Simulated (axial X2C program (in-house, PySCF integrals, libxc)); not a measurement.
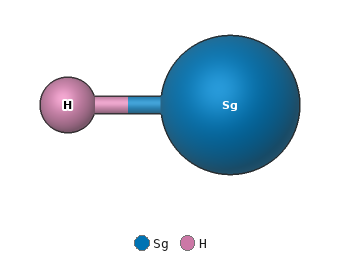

Fig. 1: The molecule at the reference distance of 1.710 Å.

**Relativistic diatomic calculation, with input and output: SgH⁺**

SgH⁺, single determinant with Ω = 2 (not the lowest found). The distance is the PBE0 minimum at charge 1. Computed at this level: expectation values, HF and Kohn-Sham, two-component X2C with atomic mean-field Coulomb and Gaunt terms, Sg dyall-cv3z, H dyall-v3z (cores contracted) (axial X2C program (in-house, PySCF integrals, libxc)).

Key numbers:

- outcome: converged; the levels of theory disagree widely
- hardware: 1 thread of Arm Neoverse V1, 24 GiB of memory available, shared host
- wall time: 6.5 s
- peak memory: 0.41 GiB

Input file:
```
{"zs": [106, 1], "q": 1, "bas": ["dyall-cv3z", "dyall-v3z"], "r0": 1.75, "levels": ["PBE0", "HF", "B3LYP", "PBE", "LDA"], "nst": 3}
```

The line is the task of a batch: nuclear charges, charge, bases, the levels to run, a first guess of the distance and further settings. This report covers the levels named above. The log is that of the reference distance.

The run was one of a batch that the task file lists, launched with:
```bash
python <driver script> task.json out
```

Output:
```
two-component X2C + atomic mean field  PBE0
basis functions 239  fitting functions 1036  grid points 5065
iter        total energy     max residual
   1     -40664.805024391     1.57e+01
   2     -40666.597584053     7.72e+00
   3     -40667.036654586     1.11e+00
   4     -40667.062990493     9.88e-01
   5     -40667.111031586     1.45e-01
   6     -40667.112087369     1.62e-01
   7     -40667.113270086     5.56e-02
   8     -40667.113395341     3.97e-02
   9     -40667.113457495     7.39e-03
  10     -40667.113467894     4.34e-03
  11     -40667.113470180     9.76e-04
  12     -40667.113470800     7.38e-04
  13     -40667.113470952     4.31e-04
  14     -40667.113470994     2.18e-04
  15     -40667.113471011     2.09e-04
  16     -40667.113471016     6.46e-05
  17     -40667.113471017     2.48e-05
  18     -40667.113471017     1.53e-05
  19     -40667.113471017     8.65e-06
converged
one-electron -54834.01793800  Coulomb 14828.20751028  exact exchange -157.62151814  xc functional -485.51340743  nuclear repulsion 32.80279787  atomic mean-field constant -50.97091559
```

Expectation values by level of theory:

| quantity | PBE0 | HF | B3LYP | PBE | LDA |
| --- | --- | --- | --- | --- | --- |
| effective field for an electron dipole moment (GV/cm) | −131 | −1030 | −125 | −70.2 | −74.5 |
| field gradient at the first nucleus (a.u.) | −9.35 | −15.0 | −9.03 | −7.45 | −7.28 |
| field gradient at the second nucleus (a.u.) | 0.105 | 0.117 | 0.105 | 0.105 | 0.103 |
| A∥/gI, first nucleus (MHz) | 1920 | 1860 | 2060 | 2090 | 2300 |
| A∥/gI, second nucleus (MHz) | 11.0 | 15.0 | 10.9 | 10.5 | 10.0 |

Each column comes from one determinant with 2 or more unpaired spinors, which can mix states, in a basis with contracted cores. The levels disagree widely: the effective field runs from −1030 to −70.2 GV/cm and the field gradient at the first nucleus runs from −15.0 to −7.28 a.u. They may not all have settled in the same state, and these values aren't reliable properties of the molecule.

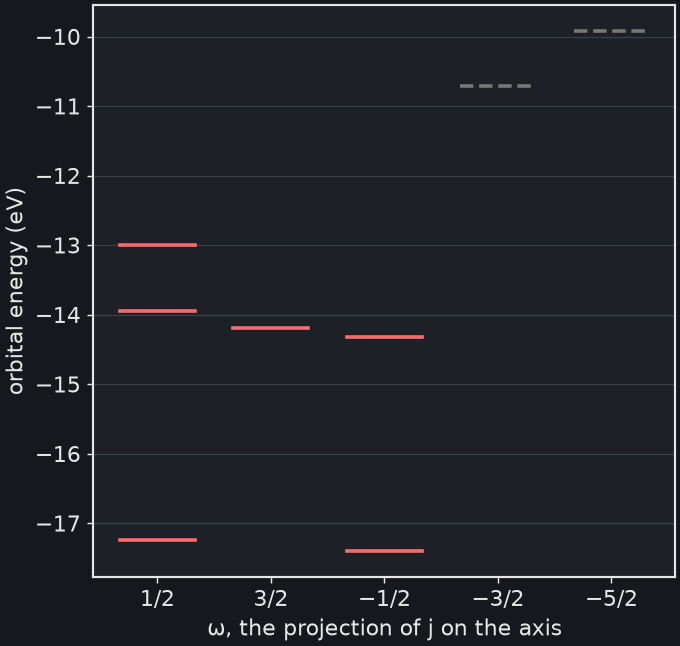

Fig. 2: Orbital energies (PBE0) near the frontier at 1.71 Å, filled (solid) and empty (dashed). The highest filled spinor (1/2; 49 % Sg d, 38 % Sg s) lies at −13.00 eV, the lowest empty one (−3/2; 97 % Sg d, 2 % H p) at −10.71 eV.
